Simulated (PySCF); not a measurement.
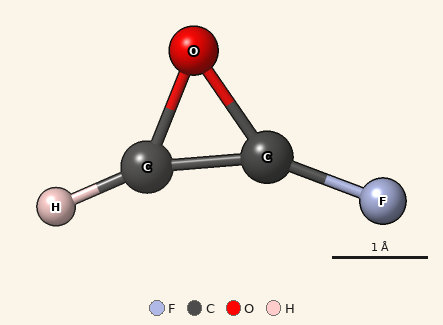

*The structure as given in the input (ball-and-stick view, seen on its broad side).*

Bond lengths as drawn: C–C 1.28 Å, C–F 1.31 Å, C–H 1.05 Å and C–O 1.35 to 1.37 Å.

**Geometry relaxation of C₂HFO (part 1 of 4)**

System: C₂HFO.
Method: HF/def2-SVP, RHF (PySCF 2.14.0).

The geometry: force field.

### Input file (calc.py)
```python
from pyscf import gto
from pyscf.geomopt.geometric_solver import kernel as optimise

mol = gto.M(
    atom='geometry.xyz',
    basis='def2-svp',
    verbose=3,
    max_memory=1860,
    charge=0,
)

mf = mol.RHF()
mf = mf.density_fit(auxbasis='aug-cc-pvtz-jkfit')
converged, mol_eq = optimise(mf, maxsteps=100)
print('converged:', converged)
print(mol_eq.tostring())

mf.reset(mol_eq)
mol = mol_eq
mf.kernel()
energy = mf.e_tot
print('Final energy', energy)
```

### File geometry.xyz
```
5

F     -0.635900    -0.801900     1.593600
C     -0.237200    -0.374900     0.416400
C      0.214200     0.494500    -0.410300
O      0.096400    -0.778800    -0.844600
H      0.612400     1.387500    -0.796600
```

Machine: 1 thread of Arm Neoverse V2, 24 GiB of memory available, shared host.

Launched with:
```bash
OMP_NUM_THREADS=1 python calc.py
```

### Log
```
#|     Arguments passed to driver run_optimizer():      |#
customengine              <pyscf.geomopt.geometric_solver.PySCFEngine object>
maxiter                   100
----------------------------------------------------------
Custom engine selected.
Bonds will be generated from interatomic distances less than 1.20 times sum of covalent radii
15 internal coordinates being used (instead of 15 Cartesians)
Internal coordinate system (atoms numbered from 1):
Distance 1-2
Distance 2-3
Distance 2-4
Distance 3-4
Distance 3-5
Angle 1-2-3
Angle 3-2-4
Angle 2-3-5
Angle 4-3-5
Angle 2-4-3
Out-of-Plane 2-1-4-3
Out-of-Plane 3-2-4-5
Dihedral 1-2-3-4
Dihedral 1-2-3-5
Dihedral 4-2-3-5
Dihedral 1-2-4-3
Dihedral 5-3-4-2
Translation-X 1-5
Translation-Y 1-5
Translation-Z 1-5
Rotation-A 1-5
Rotation-B 1-5
Rotation-C 1-5
<class 'geometric.internal.Distance'> : 5
<class 'geometric.internal.Angle'> : 5
<class 'geometric.internal.OutOfPlane'> : 2
<class 'geometric.internal.Dihedral'> : 5
<class 'geometric.internal.TranslationX'> : 1
<class 'geometric.internal.TranslationY'> : 1
<class 'geometric.internal.TranslationZ'> : 1
<class 'geometric.internal.RotationA'> : 1
<class 'geometric.internal.RotationB'> : 1
<class 'geometric.internal.RotationC'> : 1
> ===== Optimization Info: ====
> Job type: Energy minimization
> Maximum number of optimization cycles: 100
> Initial / maximum trust radius (Angstrom): 0.100 / 0.300
> Convergence Criteria:
> Will converge when all 5 criteria are reached:
>  |Delta-E| < 1.00e-06
>  RMS-Grad  < 3.00e-04
>  Max-Grad  < 4.50e-04
>  RMS-Disp  < 1.20e-03
>  Max-Disp  < 1.80e-03
> === End Optimization Info ===

Geometry optimization cycle 1
Cartesian coordinates (Angstrom)
 Atom        New coordinates             dX        dY        dZ
   F  -0.635900  -0.801900   1.593600    0.000000  0.000000  0.000000
   C  -0.237200  -0.374900   0.416400    0.000000  0.000000  0.000000
   C   0.214200   0.494500  -0.410300    0.000000 -0.000000  0.000000
   O   0.096400  -0.778800  -0.844600    0.000000  0.000000  0.000000
   H   0.612400   1.387500  -0.796600    0.000000  0.000000  0.000000

WARN: Mole.unit (angstrom) is changed to Bohr

converged SCF energy = -250.19747583211
--------------- DFRHF_Scanner gradients ---------------
         x                y                z
0 F    -0.0131381241     0.0016034727     0.0504445577
1 C    -0.0091266996    -0.0801225496    -0.0300810615
2 C     0.0235606077    -0.0406947136    -0.0950912772
3 O     0.0045746761     0.1325100119     0.0659766067
4 H    -0.0058704601    -0.0132962215     0.0087511744
----------------------------------------------
cycle 1: E = -250.197475832  dE = -250.197  norm(grad) = 0.20881
Step    0 : Gradient = 9.338e-02/1.481e-01 (rms/max) Energy = -250.1974758321
Hessian Eigenvalues: 2.35247e-02 2.64703e-02 5.00000e-02 ... 4.91930e-01 6.34019e-01 6.48579e-01

Geometry optimization cycle 2
Cartesian coordinates (Angstrom)
 Atom        New coordinates             dX        dY        dZ
   F  -0.622235  -0.862640   1.503724    0.013665 -0.060740 -0.089876
   C  -0.226338  -0.277927   0.443830    0.010862  0.096973  0.027430
   C   0.208294   0.527227  -0.378587   -0.005906  0.032727  0.031713
   O   0.063700  -0.869196  -0.784278   -0.032700 -0.090396  0.060322
   H   0.626479   1.408935  -0.826190    0.014079  0.021435 -0.029590
converged SCF energy = -250.222089664688
--------------- DFRHF_Scanner gradients ---------------
         x                y                z
0 F    -0.0017360881    -0.0142018801     0.0059628428
1 C     0.0083700365     0.0464298091    -0.0111915899
2 C    -0.0151456850    -0.0588612706     0.0042492651
3 O     0.0058786480     0.0230401440     0.0004784567
4 H     0.0026330885     0.0035931976     0.0005010253
----------------------------------------------
cycle 2: E = -250.222089665  dE = -0.0246138  norm(grad) = 0.0830008
Step    1 : Displace = 8.804e-02/1.135e-01 (rms/max) Trust = 1.000e-01 (=) Grad = 3.712e-02/6.093e-02 (rms/max) E (change) = -250.2220896647 (-2.461e-02) Quality = 0.971
Hessian Eigenvalues: 2.35152e-02 2.64854e-02 5.00000e-02 ... 4.81657e-01 6.22047e-01 7.33675e-01

Geometry optimization cycle 3
Cartesian coordinates (Angstrom)
 Atom        New coordinates             dX        dY        dZ
   F  -0.617752  -0.843234   1.504556    0.004483  0.019407  0.000832
   C  -0.231021  -0.302427   0.434454   -0.004682 -0.024500 -0.009376
   C   0.214039   0.539446  -0.371593    0.005745  0.012219  0.006994
   O   0.059706  -0.889024  -0.790682   -0.003994 -0.019828 -0.006404
   H   0.624928   1.421638  -0.818236   -0.001551  0.012703  0.007954
converged SCF energy = -250.22562652959
--------------- DFRHF_Scanner gradients ---------------
         x                y                z
0 F     0.0034935733    -0.0032995898    -0.0037189125
1 C    -0.0108635951     0.0147416066     0.0245551259
2 C    -0.0011937382    -0.0266446040    -0.0125850528
3 O     0.0071792008     0.0126478510    -0.0095468260
4 H     0.0013845592     0.0025547363     0.0012956654
----------------------------------------------
cycle 3: E = -250.22562653  dE = -0.00353686  norm(grad) = 0.0464513
Step    2 : Displace = 2.007e-02/2.640e-02 (rms/max) Trust = 1.414e-01 (+) Grad = 2.077e-02/3.063e-02 (rms/max) E (change) = -250.2256265296 (-3.537e-03) Quality = 1.462
Hessian Eigenvalues: 2.33390e-02 2.60736e-02 5.00000e-02 ... 4.91980e-01 6.40177e-01 9.86979e-01

Geometry optimization cycle 4
Cartesian coordinates (Angstrom)
 Atom        New coordinates             dX        dY        dZ
   F  -0.619287  -0.816147   1.492034   -0.001534  0.027087 -0.012522
   C  -0.214852  -0.337022   0.410344    0.016168 -0.034596 -0.024110
   C   0.229998   0.564400  -0.347266    0.015959  0.024954  0.024327
   O   0.039175  -0.926703  -0.784243   -0.020531 -0.037679  0.006438
   H   0.614867   1.441872  -0.812370   -0.010062  0.020234  0.005866
converged SCF energy = -250.229782892568
--------------- DFRHF_Scanner gradients ---------------
         x                y                z
0 F     0.0069597163     0.0066655547    -0.0118816410
1 C    -0.0190142170    -0.0073811711     0.0414488104
2 C     0.0060418729    -0.0036635129    -0.0172516280
3 O     0.0066874091     0.0040648298    -0.0154149178
4 H    -0.0006747812     0.0003142995     0.0030993764
----------------------------------------------
cycle 4: E = -250.229782893  dE = -0.00415636  norm(grad) = 0.0549967
Step    3 : Displace = 3.694e-02/4.500e-02 (rms/max) Trust = 2.000e-01 (+) Grad = 2.460e-02/4.620e-02 (rms/max) E (change) = -250.2297828926 (-4.156e-03) Quality = 1.514
Hessian Eigenvalues: 1.91996e-02 2.39346e-02 5.00000e-02 ... 4.90339e-01 6.48620e-01 1.12528e+00

Geometry optimization cycle 5
Cartesian coordinates (Angstrom)
 Atom        New coordinates             dX        dY        dZ
   F  -0.631201  -0.800592   1.458210   -0.011915  0.015555 -0.033824
   C  -0.171850  -0.378921   0.372117    0.043002 -0.041899 -0.038227
   C   0.252756   0.618867  -0.299621    0.022758  0.054467  0.047645
   O  -0.003658  -0.981476  -0.743246   -0.042833 -0.054773  0.040998
   H   0.603854   1.468522  -0.828960   -0.011013  0.026650 -0.016591
converged SCF energy = -250.234739852064
--------------- DFRHF_Scanner gradients ---------------
         x                y                z
0 F     0.0040062728     0.0090739680    -0.0141954418
1 C    -0.0087010530    -0.0241441796     0.0306499500
2 C     0.0042540798     0.0019752330    -0.0200673993
3 O     0.0021164813     0.0142291705    -0.0005643499
4 H    -0.0016757809    -0.0011341920     0.0041772409
----------------------------------------------
cycle 5: E = -250.234739852  dE = -0.00495696  norm(grad) = 0.0505122
Step    4 : Displace = 6.318e-02/7.951e-02 (rms/max) Trust = 2.828e-01 (+) Grad = 2.259e-02/3.998e-02 (rms/max) E (change) = -250.2347398521 (-4.957e-03) Quality = 1.447
Hessian Eigenvalues: 1.47728e-02 2.47065e-02 3.96108e-02 ... 5.50205e-01 6.42764e-01 1.04582e+00

Geometry optimization cycle 6
Cartesian coordinates (Angstrom)
 Atom        New coordinates             dX        dY        dZ
   F  -0.633088  -0.800518   1.417616   -0.001886  0.000074 -0.040594
   C  -0.140291  -0.407586   0.318365    0.031559 -0.028665 -0.053752
   C   0.264800   0.698177  -0.235048    0.012044  0.079310  0.064573
   O  -0.047236  -1.057948  -0.684985   -0.043578 -0.076472  0.058261
   H   0.605714   1.494275  -0.857448    0.001860  0.025753 -0.028488
converged SCF energy = -250.23930501149
--------------- DFRHF_Scanner gradients ---------------
         x                y                z
0 F    -0.0018540391    -0.0010604899    -0.0158089822
1 C     0.0114961280    -0.0216256583    -0.0075537051
2 C    -0.0050974636    -0.0207565325    -0.0125199238
3 O    -0.0039921048     0.0427071291     0.0368326158
4 H    -0.0005525205     0.0007355516    -0.0009500048
----------------------------------------------
cycle 6: E = -250.239305011  dE = -0.00456516  norm(grad) = 0.0687253
Step    5 : Displace = 7.691e-02/1.045e-01 (rms/max) Trust = 3.000e-01 (+) Grad = 3.073e-02/5.654e-02 (rms/max) E (change) = -250.2393050115 (-4.565e-03) Quality = -0.048
Failed inverse iteration - checking coordinate system
Warning: OutOfPlane atoms are the same, ordering is different
Warning: OutOfPlane atoms are the same, ordering is different
Internal coordinate system may have changed
Warning: OutOfPlane atoms are the same, ordering is different
Warning: OutOfPlane atoms are the same, ordering is different
Warning: OutOfPlane atoms are the same, ordering is different
Warning: OutOfPlane atoms are the same, ordering is different
-- Added: --
Angle 1-2-4
LinearAngleX 2-3-5
LinearAngleY 2-3-5
-- Deleted: --
Distance 3-4
Angle 1-2-3
Angle 2-3-5
Angle 4-3-5
Angle 2-4-3
Out-of-Plane 3-2-4-5
Dihedral 1-2-3-4
Dihedral 1-2-3-5
Dihedral 4-2-3-5
Dihedral 1-2-4-3
Dihedral 5-3-4-2
Refreshing coordinate system and resetting rotations
Updating Hessian using 5 steps from history
Hessian Eigenvalues: 1.62000e-02 4.98671e-02 4.99789e-02 ... 4.59492e-01 9.03737e-01 2.33336e+00

Geometry optimization cycle 7
Cartesian coordinates (Angstrom)
 Atom        New coordinates             dX        dY        dZ
   F  -0.622558  -0.771829   1.432585    0.010530  0.028689  0.014969
   C  -0.144104  -0.419569   0.273585   -0.003813 -0.011983 -0.044780
   C   0.257322   0.718732  -0.221374   -0.007478  0.020554  0.013674
   O  -0.053670  -1.117898  -0.689173   -0.006434 -0.059950 -0.004188
   H   0.612910   1.516965  -0.837123    0.007196  0.022690  0.020325
converged SCF energy = -250.243925003285
--------------- DFRHF_Scanner gradients ---------------
         x                y                z
0 F    -0.0108869380    -0.0080587890     0.0129245799
1 C     0.0202469680     0.0026438785    -0.0296024911
2 C    -0.0084124029    -0.0319415224    -0.0034271318
3 O    -0.0009879090     0.0364331856     0.0228142404
4 H     0.0000402819     0.0009232472    -0.0027091975
----------------------------------------------
cycle 7: E = -250.243925003  dE = -0.00461999  norm(grad) = 0.0678496
Step    6 : Displace = 4.152e-02/6.021e-02 (rms/max) Trust = 3.845e-02 (-) Grad = 3.034e-02/4.300e-02 (rms/max) E (change) = -250.2439250033 (-4.620e-03) Quality = 1.192
Hessian Eigenvalues: 1.30385e-02 4.98405e-02 4.99708e-02 ... 5.90854e-01 7.73871e-01 1.57662e+00

Geometry optimization cycle 8
Cartesian coordinates (Angstrom)
 Atom        New coordinates             dX        dY        dZ
   F  -0.597891  -0.731039   1.428089    0.024667  0.040790 -0.004496
   C  -0.156487  -0.433132   0.224712   -0.012383 -0.013563 -0.048873
   C   0.248353   0.744740  -0.206622   -0.008969  0.026008  0.014752
   O  -0.066818  -1.206739  -0.684894   -0.013148 -0.088841  0.004278
   H   0.622743   1.552571  -0.802785    0.009833  0.035606  0.034338
converged SCF energy = -250.249530510268
--------------- DFRHF_Scanner gradients ---------------
         x                y                z
0 F    -0.0087939647    -0.0089982080     0.0197532153
1 C     0.0133311178     0.0292215870    -0.0170024956
2 C    -0.0088044376    -0.0312584792     0.0054298706
3 O     0.0030417222     0.0110010135    -0.0030247103
4 H     0.0012255622     0.0000340867    -0.0051558800
----------------------------------------------
cycle 8: E = -250.24953051  dE = -0.00560551  norm(grad) = 0.0558641
Step    7 : Displace = 5.765e-02/9.005e-02 (rms/max) Trust = 5.438e-02 (+) Grad = 2.498e-02/3.634e-02 (rms/max) E (change) = -250.2495305103 (-5.606e-03) Quality = 1.170
Hessian Eigenvalues: 1.14480e-02 4.98919e-02 4.99844e-02 ... 6.19440e-01 7.75074e-01 1.25504e+00

Geometry optimization cycle 9
Cartesian coordinates (Angstrom)
 Atom        New coordinates             dX        dY        dZ
   F  -0.572378  -0.654263   1.404539    0.025513  0.076776 -0.023550
   C  -0.149624  -0.468575   0.168878    0.006863 -0.035443 -0.055834
   C   0.246354   0.757440  -0.199115   -0.001999  0.012700  0.007506
   O  -0.092296  -1.310538  -0.673155   -0.025478 -0.103799  0.011740
   H   0.617844   1.602336  -0.742648   -0.004899  0.049765  0.060137
converged SCF energy = -250.254399504213
--------------- DFRHF_Scanner gradients ---------------
         x                y                z
0 F    -0.0048078400    -0.0001022116     0.0145921979
1 C     0.0087846553     0.0261950552    -0.0076925073
2 C    -0.0086815684    -0.0226105845     0.0133491310
3 O     0.0036271001    -0.0014218695    -0.0135764465
4 H     0.0010776530    -0.0020603896    -0.0066723751
----------------------------------------------
cycle 9: E = -250.254399504  dE = -0.00486899  norm(grad) = 0.0455282
Step    8 : Displace = 7.670e-02/1.072e-01 (rms/max) Trust = 7.691e-02 (+) Grad = 2.036e-02/2.868e-02 (rms/max) E (change) = -250.2543995042 (-4.869e-03) Quality = 1.011
Hessian Eigenvalues: 2.16595e-02 4.98936e-02 4.99882e-02 ... 5.16297e-01 7.83052e-01 1.10065e+00

Geometry optimization cycle 10
Cartesian coordinates (Angstrom)
 Atom        New coordinates             dX        dY        dZ
   F  -0.525327  -0.574612   1.362811    0.047051  0.079651 -0.041728
   C  -0.165125  -0.503089   0.101578   -0.015501 -0.034514 -0.067300
   C   0.248199   0.767767  -0.240540    0.001845  0.010328 -0.041425
   O  -0.128736  -1.448359  -0.620967   -0.036440 -0.137822  0.052188
   H   0.620889   1.684692  -0.644382    0.003045  0.082357  0.098266
converged SCF energy = -250.257615664809
--------------- DFRHF_Scanner gradients ---------------
         x                y                z
0 F     0.0043532601    -0.0002913803     0.0012391881
1 C    -0.0138658601     0.0205861223     0.0076836943
2 C     0.0027893599     0.0045753899     0.0092716226
3 O     0.0058606378    -0.0228560755    -0.0141062159
4 H     0.0008626023    -0.0020140564    -0.0040882892
----------------------------------------------
cycle 10: E = -250.257615665  dE = -0.00321616  norm(grad) = 0.0398445
Step    9 : Displace = 1.073e-01/1.495e-01 (rms/max) Trust = 1.088e-01 (+) Grad = 1.782e-02/2.749e-02 (rms/max) E (change) = -250.2576156648 (-3.216e-03) Quality = 0.744
Hessian Eigenvalues: 2.15839e-02 4.95816e-02 4.99461e-02 ... 5.53696e-01 8.59394e-01 1.00365e+00

Geometry optimization cycle 11
Cartesian coordinates (Angstrom)
 Atom        New coordinates             dX        dY        dZ
   F  -0.552114  -0.480279   1.301741   -0.026788  0.094333 -0.061069
   C  -0.048134  -0.563416   0.084433    0.116991 -0.060327 -0.017145
   C   0.273331   0.758441  -0.256240    0.025132 -0.009327 -0.015700
   O  -0.192462  -1.522075  -0.596737   -0.063726 -0.073716  0.024230
   H   0.569280   1.733730  -0.574697   -0.051609  0.049037  0.069685
converged SCF energy = -250.251226547006
--------------- DFRHF_Scanner gradients ---------------
         x                y                z
0 F    -0.0103612657     0.0089829184    -0.0140104864
1 C     0.0463383192    -0.0125447393     0.0268407952
2 C    -0.0067979460     0.0228872922     0.0092455741
3 O    -0.0249608751    -0.0177140175    -0.0171759954
4 H    -0.0042182324    -0.0016114538    -0.0048998874
----------------------------------------------
cycle 11: E = -250.251226547  dE = 0.00638912  norm(grad) = 0.0730832
Step   10 : Displace = 1.013e-01/1.317e-01 (rms/max) Trust = 1.088e-01 (=) Grad = 3.268e-02/5.500e-02 (rms/max) E (change) = -250.2512265470 (+6.389e-03) Quality = -2.589
Rejecting step - quality is lower than -1.0
Hessian Eigenvalues: 2.15839e-02 4.95816e-02 4.99461e-02 ... 5.53696e-01 8.59394e-01 1.00365e+00

Geometry optimization cycle 12
Cartesian coordinates (Angstrom)
 Atom        New coordinates             dX        dY        dZ
   F  -0.547311  -0.534204   1.335046    0.004804 -0.053925  0.033305
   C  -0.097055  -0.534291   0.096203   -0.048921  0.029125  0.011770
   C   0.264253   0.763427  -0.249556   -0.009078  0.004986  0.006684
   O  -0.163272  -1.480042  -0.607253    0.029190  0.042033 -0.010516
   H   0.593285   1.711510  -0.615940    0.024005 -0.022220 -0.041242
converged SCF energy = -250.256980301825
--------------- DFRHF_Scanner gradients ---------------
         x                y                z
0 F    -0.0063915579     0.0032218480    -0.0049031099
1 C     0.0223300593    -0.0037607180     0.0105450867
2 C    -0.0023180372     0.0128386659     0.0074882186
3 O    -0.0114273295    -0.0108073347    -0.0087693450
4 H    -0.0021931347    -0.0014924613    -0.0043608505
----------------------------------------------
cycle 12: E = -250.256980302  dE = -0.00575375  norm(grad) = 0.0357192
Step   11 : Displace = 5.164e-02/7.439e-02 (rms/max) Trust = 5.064e-02 (x) Grad = 1.597e-02/2.498e-02 (rms/max) E (change) = -250.2569803018 (+6.354e-04) Quality = -0.322
Hessian Eigenvalues: 2.17172e-02 4.98985e-02 4.99859e-02 ... 5.57526e-01 6.38776e-01 8.99671e-01
```

Cost: the PySCF run behind this (5 atoms in its input) took 19 s of wall time on one thread of Arm Neoverse V2. The machine was shared, so the time is rough.
